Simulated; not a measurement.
# Which axis? Three views of GaH₃

GaH₃ in the trigonal space group R3̄c, a = 4.384 Å and c = 11.877 Å. Cell and atoms were relaxed with LDA.

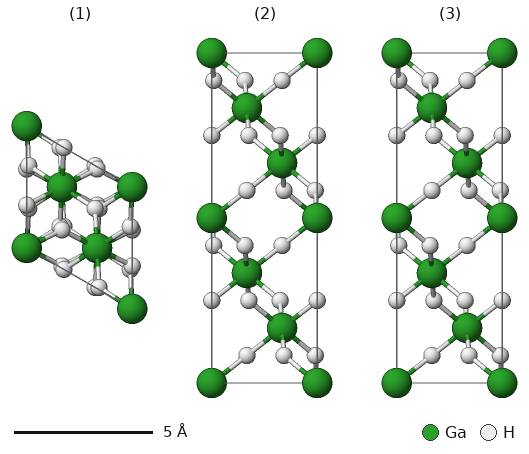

**Which panel looks down c?** Panel (1). Down c the outline of a hexagonal cell is a rhombus with angles of 60° and 120°, 4.38 Å on a side. The other two show rectangles of 3.80 by 11.88 Å, since a and b make an angle of 120° and so one of them is seen foreshortened.

Atoms that lie behind one another merge in such a view: the 38 balls drawn show at 30 places down a, 30 places down b and 28 places down c.

This arrangement was built for the calculation; it isn't taken from a measured crystal.

Cost of the run (cell relaxation, LDA, GaH3, 8 atoms, k-mesh 9×9×9, cutoff 420 eV): 5.2 s of wall time on 4 threads of Arm Neoverse V2, shared host.
